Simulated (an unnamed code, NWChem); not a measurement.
Abstraction of Cl: C2H5ClSi + BF2 → C2H5Si + BClF2

Gas-phase species: C2H5ClSi `C=C[SiH2]Cl`, singlet; BF2 `F[B]F`, doublet; C2H5Si `C=C[SiH2]`, doublet; BClF2 `FB(F)Cl`, singlet. A radical takes Cl: the energy is the difference in strength between the Si–Cl bond broken and the B–Cl bond made.

Shapes, held fixed at every level: PBE0-D4/def2-TZVP. Flexible molecules stand in one conformer, not always the lowest. Programs: unnamed code, NWChem 7.3.0. The zero-point and thermal change to 298 K, harmonic and unscaled (PBE0-D4/def2-TZVP), is -1.8 kJ/mol.

| level | kind | ΔH(298 K) (kJ/mol) |
| --- | --- | --- |
| HF/def2-TZVPP | Hartree–Fock | -42.6 |
| PBE-D4/def2-TZVPP | GGA | -63.4 |
| r2SCAN-D4/def2-TZVPP | meta-GGA | -59.3 |
| B3LYP/6-31G* (Cartesian functions) | global hybrid | -77.2 |
| PBE0-D4/def2-TZVPP | global hybrid | -59.6 |
| wB97X-V/def2-TZVPP | range-separated hybrid | -52.9 |
| B2PLYP/def2-TZVPP | double hybrid | -53.7 |

B2PLYP/def2-TZVPP gives ΔH(298 K) = -53.7 kJ/mol; the levels span -77.2 to -42.6. The median of the levels is -59.3. No measured value is set beside it here. Spin contamination: C2H5Si (⟨S²⟩ up to 0.90). Open shells run unrestricted.

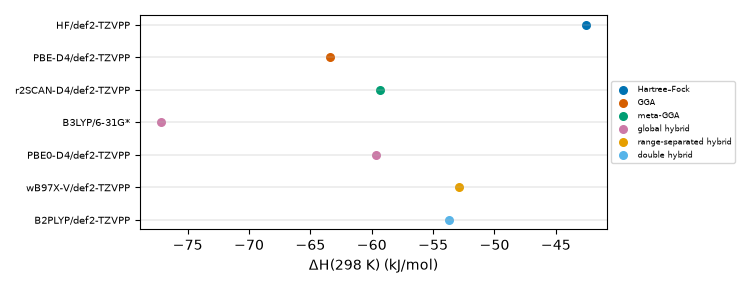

The values of the table, level by level.
